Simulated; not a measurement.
# Hf2TiB2: one candidate of a structure search, part 2 of 3

Where does this trial cell of Hf2TiB2 go when cell and atoms are let free?

DFT PBE, scalar-relativistic, plane waves, PAW. Earlier steps stand in the parts before.

## (3) Rough relaxation on the coarse mesh

Contents of input.yaml:

```yaml
crystal:
  lattice:
    - [3.81376055, 0.0, 0.0]
    - [-1.90688028, 3.30281352, 0.0]
    - [0.0, 0.0, 3.75739288]
  atoms:
    - { symbol: Hf, position: [0.33333333, 0.66666667, 0.0] }
    - { symbol: Hf, position: [0.66666667, 0.33333333, 0.0] }
    - { symbol: Ti, position: [0.0, 0.0, 0.0] }
    - { symbol: B, position: [0.33333333, 0.66666667, 0.5] }
    - { symbol: B, position: [0.66666667, 0.33333333, 0.5] }
basis:
  ecutwfc: 420
kpoints:
  mp_grid: { grid: [6, 6, 4] }
hamiltonian:
  xc: pbe
scf:
  occupations: { method: gaussian, width: 0.1 }
  lower_state_search: "off"
output:
  forces: true
  stress: true
  eigenvalues: true
relax:
  adjacent_minimum: "off"
  f_tol: 0.04
  max_steps: 70
  cell: { stress_tol: 0.4 }
```

Launch:

```sh
> dft run input.yaml --threads 1 --pin off --max-ram 2560MiB --backend cpu --events-out ev --progress --plain --runs-dir out
```

Standard output:

```text
Warning: RAYON_NUM_THREADS=1 ignored (pool sized by the plan → 1); use --threads N
Engine: dft, x86_64-unknown-linux-gnu
Pseudopotentials: kind: paw
Pseudopotential: Hf, paw, valence charge 26, recommended cutoff 420 eV (normal), Hf.paw
Pseudopotential: Ti, paw, valence charge 12, recommended cutoff 420 eV (normal), Ti.paw
Pseudopotential: B, paw, valence charge 3, recommended cutoff 420 eV (normal), B.paw
Functional definition: PBE
  parameter kappa = 0.804
  parameter beta = 0.06672455060314922
  exchange = pbe_x(kappa = kappa, mu = beta*pi^2/3)
  correlation = pbe_c(beta = beta)
Crystal: 5 atoms, lattice volume = 47.329 Å³
Basis set: ecut = 420 eV, 901 PW (Γ), exchange–correlation on 54×54×54 points (8 copies of the dense FFT grid, shifted against one another)
Bands: 42, of which v1, the nominal top of the filled ones, is band 35 counted from 1 (34 counted from 0)
Symmetry: 24 space group operations
Space group: P6/mmm (ITA 191), of the structure as read, at distance tolerance 3.6e-5 Å
k-points: 21 of 144
Non-local potential: Hf, projectors of the file, l = 0: 3, l = 1: 2, l = 2: 2, l = 3: 3
Non-local potential: Ti, projectors of the file, l = 0: 3, l = 1: 2, l = 2: 3, l = 3: 1
Non-local potential: B, projectors of the file, l = 0: 2, l = 1: 2, l = 2: 1
PAW form: soft (Blöchl's): semilocal exchange-correlation on the pseudo side does not see the compensation charge
PAW one-centre angular grid: Hf, 590 points (default); XC on 64 Gauss nodes
PAW one-centre angular grid: Ti, 590 points (default); XC on 64 Gauss nodes
PAW one-centre angular grid: B, 110 points (default); XC on 64 Gauss nodes
Initial density: superposition of atomic densities (neutral atoms: chi_scale 0, normalization atom), corrected by the library's trained network
Initial wavefunctions: pseudopotential atomic-orbital guess
Functional: x = pbe(κ = 0.804, μ = 0.2195149727645171), c = pbe(β = 0.06672455060314922)
SCF iter   1: F=—  HF=-34228.453386 eV  |F-HF|=—  |Δ(HF+E_count)|=         —  Δρ=2.76e-2  dr2=3.05e-1  ethr=1.77e-3  ⟨swp⟩=6.0  Hψ=3352  notcnv=0  defer=1
preconditioner: auto → Kerker (q_TF=auto, 2.912 Å⁻¹)  [metal: Δε(μ)=0.048 eV  Ē_g=17.227 eV  σ=0.100 eV  W_gap=0.25  n_scr=20 (ndim 8)  ℏωp=43.2 eV  f_vac=0.005  D(μ)=4.42/eV (n_scr^D=58)]
SCF iter   2: F=—  HF=-34228.361203 eV  |F-HF|=—  |Δ(HF+E_count)|=   9.22e-2  Δρ=1.50e-2  dr2=9.87e-2  ethr=4.36e-4  ⟨swp⟩=2.4  Hψ=1618  notcnv=0  defer=29
SCF iter   3: F=—  HF=-34228.360400 eV  |F-HF|=—  |Δ(HF+E_count)|=   8.03e-4  Δρ=6.41e-3  dr2=1.92e-2  ethr=1.41e-4  ⟨swp⟩=2.0  Hψ=1402  notcnv=0  defer=29
SCF iter   4: F=—  HF=-34228.350994 eV  |F-HF|=—  |Δ(HF+E_count)|=   9.41e-3  Δρ=1.69e-3  dr2=1.60e-3  ethr=2.74e-5  ⟨swp⟩=2.1  Hψ=1602  notcnv=0  defer=29
SCF iter   5: F=—  HF=-34228.351274 eV  |F-HF|=—  |Δ(HF+E_count)|=   2.80e-4  Δρ=3.07e-4  dr2=5.85e-5  ethr=2.28e-6  ⟨swp⟩=2.4  Hψ=1585  notcnv=0  defer=29
SCF iter   6: F=—  HF=-34228.351376 eV  |F-HF|=—  |Δ(HF+E_count)|=   1.02e-4  Δρ=1.70e-4  dr2=2.05e-5  ethr=8.35e-8  ⟨swp⟩=3.0  Hψ=1738  notcnv=0  defer=29
SCF iter   7: F=—  HF=-34228.351376 eV  |F-HF|=—  |Δ(HF+E_count)|=   5.01e-7  Δρ=6.52e-5  dr2=2.76e-6  ethr=2.92e-8  ⟨swp⟩=2.0  Hψ=1582  notcnv=0  defer=29
SCF iter   8: F=—  HF=-34228.351376 eV  |F-HF|=—  |Δ(HF+E_count)|=   1.71e-7  Δρ=2.20e-5  dr2=3.26e-7  ethr=3.95e-9  ⟨swp⟩=2.4  Hψ=1249  notcnv=0  defer=29
SCF iter   9: F=-34228.351376 eV  HF=-34228.351376 eV  |F-HF|=9.52e-9  |Δ(HF+E_count)|=   2.38e-8  Δρ=7.43e-6  dr2=3.04e-8  ethr=1.43e-10  ⟨swp⟩=12.5  Hψ=5121  notcnv=0
SCF 1 converged in 9 iterations: F = -34228.351376 eV  dr2 = 3.04e-8
relax step   1: F+E_penalty+E_count = -34228.35137579 eV  Δ(F+E_penalty+E_count) = +0.000e0 eV  max|allowed force component| = 2.998e-16 eV/Å  Δτ_max = 0.0000 Å  P = +205.317 GPa  Ω = 47.329 Å³  (9 SCF iters, dr2 threshold 1.00e-7 eV, accepted)
Crystal: 5 atoms, lattice volume = 54.145 Å³
Basis set: ecut = 420 eV, 1057 PW (Γ), exchange–correlation on 54×54×54 points (8 copies of the dense FFT grid, shifted against one another)
Initial density: handed on by an earlier stage of this run
Initial wavefunctions: those handed on with the density
iter 1 solved again at ethr=1.51e-3 eV; its pass at ethr=3.10e-3 eV (dr2=1.05e0 eV) is discarded
SCF iter   1: F=—  HF=-34235.549261 eV  |F-HF|=—  |Δ(HF+E_count)|=         —  Δρ=2.96e-2  dr2=1.06e0  ethr=1.51e-3  ⟨swp⟩=1.1  Hψ=4720  notcnv=0
preconditioner: auto → LDOS  [insulator: Δε(μ)=0.118 eV  Ē_g=16.800 eV  σ=0.100 eV  W_gap=0.59  n_scr=20 (ndim 8)  ℏωp=40.4 eV  f_vac=0.025  D(μ)=1.66/eV (n_scr^D=8)  ε∞_Penn≈6.8  β→1.0]
SCF iter   2: F=—  HF=-34235.342065 eV  |F-HF|=—  |Δ(HF+E_count)|=   2.07e-1  Δρ=2.41e-2  dr2=4.41e-1  ethr=1.51e-3  ⟨swp⟩=3.1  Hψ=1858  notcnv=0
SCF iter   3: F=—  HF=-34235.294284 eV  |F-HF|=—  |Δ(HF+E_count)|=   4.78e-2  Δρ=5.30e-3  dr2=3.33e-2  ethr=6.30e-4  ⟨swp⟩=3.1  Hψ=1858  notcnv=0  defer=31
SCF iter   4: F=—  HF=-34235.288560 eV  |F-HF|=—  |Δ(HF+E_count)|=   5.72e-3  Δρ=1.67e-3  dr2=1.81e-3  ethr=4.75e-5  ⟨swp⟩=2.0  Hψ=1548  notcnv=0  defer=31
SCF iter   5: F=—  HF=-34235.287008 eV  |F-HF|=—  |Δ(HF+E_count)|=   1.55e-3  Δρ=1.24e-3  dr2=1.30e-3  ethr=2.58e-6  ⟨swp⟩=2.8  Hψ=1958  notcnv=0  defer=31
SCF iter   6: F=—  HF=-34235.286840 eV  |F-HF|=—  |Δ(HF+E_count)|=   1.68e-4  Δρ=3.25e-4  dr2=8.93e-5  ethr=1.86e-6  ⟨swp⟩=2.7  Hψ=1389  notcnv=0  defer=31
SCF iter   7: F=—  HF=-34235.286798 eV  |F-HF|=—  |Δ(HF+E_count)|=   4.11e-5  Δρ=5.57e-5  dr2=2.06e-6  ethr=1.28e-7  ⟨swp⟩=2.7  Hψ=1475  notcnv=0  defer=31
SCF iter   8: F=-34235.286798 eV  HF=-34235.286799 eV  |F-HF|=3.96e-7  |Δ(HF+E_count)|=   2.83e-7  Δρ=2.52e-5  dr2=4.66e-7  ethr=7.14e-10  ⟨swp⟩=9.7  Hψ=4112  notcnv=0
SCF 2 converged in 8 iterations: F = -34235.286798 eV  dr2 = 4.66e-7
relax step   2: F+E_penalty+E_count = -34235.28679826 eV  Δ(F+E_penalty+E_count) = -6.935e0 eV  max|allowed force component| = 2.961e-16 eV/Å  Δτ_max = 0.0000 Å  P = +127.095 GPa  Ω = 54.145 Å³  energy of the carried Pulay correction = -1.983e-2 eV  (8 SCF iters, dr2 threshold 5.00e-7 eV, accepted)
Crystal: 5 atoms, lattice volume = 61.459 Å³
Basis set: ecut = 420 eV, 1183 PW (Γ), exchange–correlation on 54×54×54 points (8 copies of the dense FFT grid, shifted against one another)
iter 1 solved again at ethr=8.62e-4 eV; its pass at ethr=3.10e-3 eV (dr2=6.04e-1 eV) is discarded
SCF iter   1: F=—  HF=-34240.032982 eV  |F-HF|=—  |Δ(HF+E_count)|=         —  Δρ=2.01e-2  dr2=6.03e-1  ethr=8.62e-4  ⟨swp⟩=1.0  Hψ=4772  notcnv=0
preconditioner: auto → LDOS  [insulator: Δε(μ)=0.148 eV  Ē_g=16.352 eV  σ=0.100 eV  W_gap=0.61  n_scr=20 (ndim 8)  ℏωp=37.9 eV  f_vac=0.032  D(μ)=2.76/eV (n_scr^D=20)  ε∞_Penn≈6.4  β→1.0]
SCF iter   2: F=—  HF=-34239.925980 eV  |F-HF|=—  |Δ(HF+E_count)|=   1.07e-1  Δρ=1.83e-2  dr2=3.17e-1  ethr=8.61e-4  ⟨swp⟩=2.9  Hψ=1793  notcnv=0
SCF iter   3: F=—  HF=-34239.895016 eV  |F-HF|=—  |Δ(HF+E_count)|=   3.10e-2  Δρ=4.46e-3  dr2=3.16e-2  ethr=4.53e-4  ⟨swp⟩=3.0  Hψ=1843  notcnv=0  defer=30
SCF iter   4: F=—  HF=-34239.889625 eV  |F-HF|=—  |Δ(HF+E_count)|=   5.39e-3  Δρ=1.45e-3  dr2=2.69e-3  ethr=4.52e-5  ⟨swp⟩=2.0  Hψ=1371  notcnv=0  defer=30
SCF iter   5: F=—  HF=-34239.889394 eV  |F-HF|=—  |Δ(HF+E_count)|=   2.31e-4  Δρ=1.35e-3  dr2=1.99e-3  ethr=3.85e-6  ⟨swp⟩=2.0  Hψ=1488  notcnv=0  defer=30
SCF iter   6: F=—  HF=-34239.889214 eV  |F-HF|=—  |Δ(HF+E_count)|=   1.80e-4  Δρ=5.57e-4  dr2=3.68e-4  ethr=2.85e-6  ⟨swp⟩=1.6  Hψ=889  notcnv=0  defer=30
SCF iter   7: F=—  HF=-34239.889191 eV  |F-HF|=—  |Δ(HF+E_count)|=   2.27e-5  Δρ=1.14e-4  dr2=9.94e-6  ethr=5.26e-7  ⟨swp⟩=2.0  Hψ=1357  notcnv=0  defer=30
SCF iter   8: F=—  HF=-34239.889193 eV  |F-HF|=—  |Δ(HF+E_count)|=   1.20e-6  Δρ=7.35e-5  dr2=5.29e-6  ethr=1.42e-8  ⟨swp⟩=2.0  Hψ=1398  notcnv=0  defer=30
SCF iter   9: F=—  HF=-34239.889192 eV  |F-HF|=—  |Δ(HF+E_count)|=   3.60e-7  Δρ=3.89e-5  dr2=1.53e-6  ethr=7.56e-9  ⟨swp⟩=1.7  Hψ=872  notcnv=0  defer=30
SCF iter  10: F=-34239.889192 eV  HF=-34239.889192 eV  |F-HF|=4.76e-9  |Δ(HF+E_count)|=   1.96e-7  Δρ=3.72e-6  dr2=7.82e-9  ethr=7.14e-10  ⟨swp⟩=8.5  Hψ=3956  notcnv=0
SCF 3 converged in 10 iterations: F = -34239.889192 eV  dr2 = 7.82e-9
relax step   3: F+E_penalty+E_count = -34239.88919195 eV  Δ(F+E_penalty+E_count) = -4.602e0 eV  max|allowed force component| = 4.108e-16 eV/Å  Δτ_max = 0.0000 Å  P = +80.679 GPa  Ω = 61.459 Å³  energy of the carried Pulay correction = -3.802e-2 eV  (10 SCF iters, dr2 threshold 5.00e-7 eV, accepted)
[... from here on, the SCF cycles and remarks between the steps are left out ...]
relax step   4: F+E_penalty+E_count = -34243.12332822 eV  Δ(F+E_penalty+E_count) = -3.234e0 eV  max|allowed force component| = 7.031e-17 eV/Å  Δτ_max = 0.0000 Å  P = +44.895 GPa  Ω = 69.874 Å³  energy of the carried Pulay correction = -5.629e-2 eV  (9 SCF iters, dr2 threshold 5.00e-7 eV, accepted)
relax step   5: F+E_penalty+E_count = -34244.83527680 eV  Δ(F+E_penalty+E_count) = -1.712e0 eV  max|allowed force component| = 3.664e-16 eV/Å  Δτ_max = 0.0000 Å  P = +17.818 GPa  Ω = 78.885 Å³  energy of the carried Pulay correction = -7.344e-2 eV  (8 SCF iters, dr2 threshold 5.00e-7 eV, accepted)
relax step   6: F+E_penalty+E_count = -34245.22682074 eV  Δ(F+E_penalty+E_count) = -3.915e-1 eV  max|allowed force component| = 6.661e-17 eV/Å  Δτ_max = 0.0000 Å  P = +0.008 GPa  Ω = 86.207 Å³  energy of the carried Pulay correction = -8.590e-2 eV  (8 SCF iters, dr2 threshold 5.00e-7 eV, accepted)
relax step   7: F+E_penalty+E_count = -34245.22740131 eV  Δ(F+E_penalty+E_count) = -5.806e-4 eV  max|allowed force component| = 2.156e-16 eV/Å  Δτ_max = 0.0000 Å  P = -0.026 GPa  Ω = 86.229 Å³  energy of the carried Pulay correction = -8.601e-2 eV  (5 SCF iters, dr2 threshold 5.00e-7 eV, accepted)
relax step   8: F+E_penalty+E_count = -34245.22750829 eV  Δ(F+E_penalty+E_count) = -1.070e-4 eV  max|allowed force component| = 5.190e-16 eV/Å  Δτ_max = 0.0000 Å  P = +0.000 GPa  Ω = 86.224 Å³  energy of the carried Pulay correction = -8.605e-2 eV  (5 SCF iters, dr2 threshold 4.45e-7 eV, accepted)
relax step   9: F+E_penalty+E_count = -34246.10149825 eV  Δ(F+E_penalty+E_count) = -8.740e-1 eV  max|allowed force component| = 4.080e-16 eV/Å  Δτ_max = 0.0000 Å  P = +12.731 GPa  Ω = 86.224 Å³  stress off target by 1.33e1 GPa  SCF on the basis re-selected at this cell (its energy is not comparable with the rows above)  (9 SCF iters)
relax step  10: F+E_penalty+E_count = -34246.47881412 eV  Δ(F+E_penalty+E_count) = -3.773e-1 eV  max|allowed force component| = 1.480e-16 eV/Å  Δτ_max = 0.0000 Å  P = +4.507 GPa  Ω = 93.485 Å³  energy of the carried Pulay correction = -4.383e-3 eV  (8 SCF iters, dr2 threshold 5.00e-7 eV, accepted)
relax step  11: F+E_penalty+E_count = -34246.51156223 eV  Δ(F+E_penalty+E_count) = -3.275e-2 eV  max|allowed force component| = 1.110e-16 eV/Å  Δτ_max = 0.0000 Å  P = -2.674 GPa  Ω = 103.333 Å³  energy of the carried Pulay correction = -1.349e-2 eV  (8 SCF iters, dr2 threshold 5.00e-7 eV, accepted)
relax step  12: F+E_penalty+E_count = -34246.55153254 eV  Δ(F+E_penalty+E_count) = -3.997e-2 eV  max|allowed force component| = 7.401e-17 eV/Å  Δτ_max = 0.0000 Å  P = -0.186 GPa  Ω = 99.451 Å³  energy of the carried Pulay correction = -9.675e-3 eV  (7 SCF iters, dr2 threshold 5.00e-7 eV, accepted)
Basis set: ecut = 420 eV, 1953 PW (Γ), exchange–correlation on 72×72×64 points (8 copies of the dense FFT grid, shifted against one another)
iter 1 solved again at ethr=1.01e-7 eV; its pass at ethr=3.10e-3 eV (dr2=7.10e-5 eV) is discarded
SCF iter   1: F=—  HF=-34246.559272 eV  |F-HF|=—  |Δ(HF+E_count)|=         —  Δρ=3.20e-4  dr2=1.29e-5  ethr=1.01e-7  ⟨swp⟩=3.2  Hψ=5222  notcnv=0
preconditioner: auto → LDOS  [metal: Δε(μ)=0.019 eV  Ē_g=8.981 eV  σ=0.100 eV  W_gap=0.11  n_scr=26 (ndim 8)  ℏωp=25.3 eV  f_vac=0.051  D(μ)=3.96/eV (n_scr^D=28)  β→1.0]
SCF iter   2: F=—  HF=-34246.559682 eV  |F-HF|=—  |Δ(HF+E_count)|=   4.11e-4  Δρ=1.33e-4  dr2=2.77e-5  ethr=1.84e-8  ⟨swp⟩=2.0  Hψ=1631  notcnv=0
SCF iter   3: F=—  HF=-34246.559688 eV  |F-HF|=—  |Δ(HF+E_count)|=   6.13e-6  Δρ=4.73e-5  dr2=3.12e-6  ethr=1.84e-8  ⟨swp⟩=2.0  Hψ=1629  notcnv=0
SCF iter   4: F=—  HF=-34246.559690 eV  |F-HF|=—  |Δ(HF+E_count)|=   1.26e-6  Δρ=8.62e-6  dr2=8.56e-8  ethr=4.46e-9  ⟨swp⟩=2.0  Hψ=1406  notcnv=0
SCF iter   5: F=—  HF=-34246.559690 eV  |F-HF|=—  |Δ(HF+E_count)|=   6.27e-9  Δρ=1.67e-6  dr2=3.90e-9  ethr=1.22e-10  ⟨swp⟩=2.0  Hψ=1557  notcnv=0
SCF iter   6: F=-34246.559690 eV  HF=-34246.559690 eV  |F-HF|=1.31e-9  |Δ(HF+E_count)|=  1.46e-10  Δρ=1.09e-6  dr2=1.28e-9  ethr=4.57e-12  ⟨swp⟩=4.0  Hψ=3036  notcnv=0
SCF 13 converged in 6 iterations: F = -34246.559690 eV  dr2 = 1.28e-9
relax step  13: F+E_penalty+E_count = -34246.55968963 eV  Δ(F+E_penalty+E_count) = -8.157e-3 eV  max|allowed force component| = 1.786e-16 eV/Å  Δτ_max = 0.0000 Å  P = -0.209 GPa  Ω = 99.451 Å³  stress off target by 2.26e-1 GPa  SCF on the basis re-selected at this cell (its energy is not comparable with the rows above)  (6 SCF iters)
basis re-selected at this cell: Δ(F+E_penalty+E_count) = -8.157e-3 eV, ΔP = -0.023 GPa vs the last step (what re-selecting the basis moved, of the pressure what is left beyond the Pulay correction that the steps carried, after the strain that the cell walked since its last selection, with what the two solves' SCF thresholds leave and, on support functions, any second-order correction that the steps lacked; it is no measure of the basis error at this ecutwfc). The dense FFT grid was sized anew with the basis: this SCF ran on 36×36×32 points, the steps before it on 32×32×32, so part of this shift can come from that change (see relax.cell in the input reference). This SCF's stress stands 2.26e-1 GPa from its target on what of the cell is left free (relax.cell.stress_tol is 4.00e-1 GPa) and its largest allowed force component is 1.79e-16 eV/Å (relax.f_tol is 4.00e-2 eV/Å): within both
SCF converged after 6 iterations
Free energy (F): -34246.559690 eV
Harris-Foulkes:  -34246.559690 eV  (|F-HF|=1.31e-9)
Internal energy: -34246.539919 eV  (E = F + TS)
E sigma→0 (E₀):  -34246.549804 eV
Entropy (-TS):   -0.019770 eV (-3.954 meV/atom)
Fermi energy:    11.611737 eV
--- Per-component energies (eV) ---
  E_band       = -465.048877
  E_kinetic    = 1204.441644
  E_local      = -15564.207217  (includes V_loc(G=0)·N_el)
  E_nonlocal   = -2448.548835
  E_hartree    = 7203.384667
  E_xc         = -756.195397
  E_vxc        = -722.951454  (∫ρ·V_xc dr)
  E_paw        = -15063.743393  (= ΣΔE_a)
  E_vpaw       = 2659.448945  (= ΣTr[D̂ρ^β])
  E_aug_tail   = 0.000111  (compensation charges beyond the density's cutoff)
  E_ewald      = -8821.671500
  E_smearing   = -0.019770  (= −TS)
  E_closure    = 0.000000  (closes the sum)
  Σ components = -34246.559690   (vs F -34246.559690, Δ=0.00e0)
--- Forces (eV/Å), atoms counted from 1 ---
  atom   1  Hf     0.00000000     0.00000000    -0.00000000
  atom   2  Hf    -0.00000000    -0.00000000     0.00000000
  atom   3  Ti     0.00000000     0.00000000     0.00000000
  atom   4  B      0.00000000    -0.00000000    -0.00000000
  atom   5  B     -0.00000000     0.00000000     0.00000000
  max |Σ_I F_I| component: 3.70e-17 eV/Å
--- Stress (GPa, compression-positive) ---
       -0.226071       0.000000      -0.000000
       -0.000000      -0.226071      -0.000000
       -0.000000      -0.000000      -0.173707
  P = ⅓ Tr σ = -0.2086 GPa (-2.086 kbar)
--- Band table (eV; the first three rows and the last of 21) ---
  k-point 0: bands = ["-49.6130", "-49.4957", "-45.5674", "-22.1048", "-21.7504", "-21.7504", "-18.7662", "-18.7662", "-18.2870", "-18.0937", "-18.0072", "-18.0072", "0.3219", "0.3315", "0.4321", "0.4321", "0.4332", "0.4371", "0.4472", "0.4472", "0.4722", "0.4722", "0.4815", "0.5090", "0.5090", "0.5220", "3.5246", "7.4935", "7.8828", "10.6401", "10.6401", "10.9984", "11.3510", "11.3510", "11.7945", "11.7945", "12.3779", "12.3779", "12.4061", "12.6047", "12.6047", "13.9050"]
  k-point 1: bands = ["-49.6130", "-49.4957", "-45.5674", "-22.1053", "-21.7503", "-21.7503", "-18.7657", "-18.7657", "-18.2891", "-18.0941", "-18.0070", "-18.0070", "0.3219", "0.3315", "0.4320", "0.4320", "0.4333", "0.4371", "0.4470", "0.4470", "0.4739", "0.4739", "0.4794", "0.5099", "0.5099", "0.5207", "4.0503", "7.4071", "8.0432", "10.0218", "10.1435", "10.1435", "11.1833", "11.1833", "11.8428", "11.8428", "11.9199", "11.9199", "12.3359", "12.6741", "13.2980", "13.2980"]
  k-point 2: bands = ["-49.6130", "-49.4958", "-45.5674", "-22.1058", "-21.7503", "-21.7503", "-18.7653", "-18.7653", "-18.2912", "-18.0945", "-18.0067", "-18.0067", "0.3219", "0.3315", "0.4318", "0.4318", "0.4333", "0.4371", "0.4468", "0.4468", "0.4755", "0.4755", "0.4775", "0.5108", "0.5108", "0.5193", "5.0639", "6.2556", "9.2006", "9.4805", "9.7752", "9.7752", "10.3864", "11.0383", "11.0383", "11.8481", "11.8481", "11.8735", "11.8735", "13.0489", "13.3938", "13.3938"]
  k-point 20: bands = ["-49.5543", "-49.5543", "-45.5689", "-22.1045", "-21.7464", "-21.7464", "-18.8592", "-18.3795", "-18.3795", "-18.1946", "-18.1946", "-17.9335", "0.3765", "0.3765", "0.3801", "0.3801", "0.4150", "0.4369", "0.4369", "0.4665", "0.4706", "0.4972", "0.4972", "0.5018", "0.5018", "0.5167", "6.3471", "6.3471", "8.4305", "8.4950", "8.4950", "9.3878", "10.2497", "10.2497", "11.3202", "11.3202", "12.7697", "12.8095", "12.8095", "13.1607", "13.5098", "13.5098"]
--- Relaxed structure (11 steps of the walk, 11 accepted, 2 SCFs on fresh bases) ---
  F+E_penalty+E_count = -34246.55968963 eV   max|allowed force component| = 1.786e-16 eV/Å   (the final SCF, on the basis selected at the relaxed cell)
  cell:  # Å, volume = 99.4508 Å³
    - [4.941457356442178, 3.740339295898811e-9, 0.0]
    - [-2.4707286814603178, 4.279427600526252, 0.0]
    - [0.0, 0.0, 4.702918461896407]
  atoms:
    - { symbol: Hf, position: [0.3333333333333332, 0.6666666666666665, 0.0] }
    - { symbol: Hf, position: [0.6666666666666667, 0.33333333333333326, 0.0] }
    - { symbol: Ti, position: [1.2014664563116424e-35, 5.685400295261029e-35, 0.0] }
    - { symbol: B, position: [0.3333333333333332, 0.6666666666666665, 0.5] }
    - { symbol: B, position: [0.6666666666666667, 0.33333333333333326, 0.5] }
```

Run time: 40 s. Hardware: 1 thread of Intel Xeon Platinum 8488C (Sapphire Rapids), shared host; peak memory 0.49 GiB.

Relaxation path:

| step | energy from step 1 (eV/cell) | largest force component (eV/Å) | pressure (GPa) | volume (Å³) |
| --- | --- | --- | --- | --- |
| 1 | 0.0000 | 0.0000 | 205.32 | 47.33 |
| 2 | -6.9354 | 0.0000 | 127.09 | 54.15 |
| 3 | -11.5378 | 0.0000 | 80.68 | 61.46 |
| 4 | -14.7720 | 0.0000 | 44.90 | 69.87 |
| 5 | -16.4839 | 0.0000 | 17.82 | 78.88 |
| 6 | -16.8754 | 0.0000 | 0.01 | 86.21 |
| 7 | -16.8760 | 0.0000 | -0.03 | 86.23 |
| 8 | -16.8761 | 0.0000 | 0.00 | 86.22 |
| 9 | -17.7501 | 0.0000 | 12.73 | 86.22 |
| 10 | -18.1274 | 0.0000 | 4.51 | 93.48 |
| 11 | -18.1602 | 0.0000 | -2.67 | 103.33 |
| 12 | -18.2002 | 0.0000 | -0.19 | 99.45 |
| 13 | -18.2083 | 0.0000 | -0.21 | 99.45 |

Step 1 is the start. Steps 9, 13 each repeat the geometry before them on a plane-wave basis chosen anew, so the energy can jump there without any move.

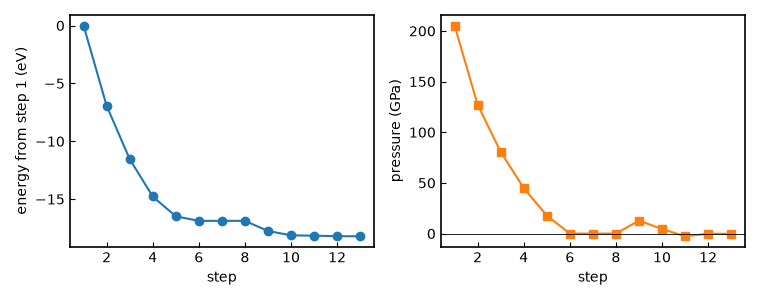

Energy and pressure along the relaxation.

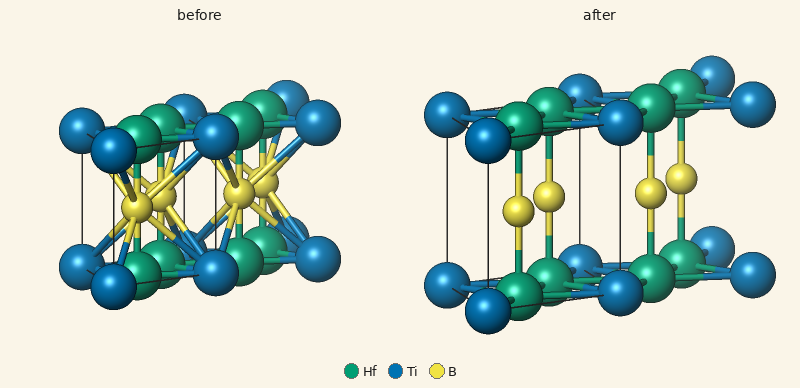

The structure before (left) and after (right) the relaxation, drawn at the same scale.

|  | before | after | change |
| --- | --- | --- | --- |
| a (Å) | 3.814 | 4.941 | +29.6 % |
| b (Å) | 3.814 | 4.941 | +29.6 % |
| c (Å) | 3.757 | 4.703 | +25.2 % |
| volume (Å³/atom) | 9.47 | 19.89 | +110.1 % |
| shortest distance (Å) | 1.879 | 2.351 | +25.2 % |
| space group (0.01 Å) | P6/mmm | P6/mmm | same |

The run keeps the 24 symmetry operations of the start, so it could not have lowered the symmetry.

[end of part 2 of 3]
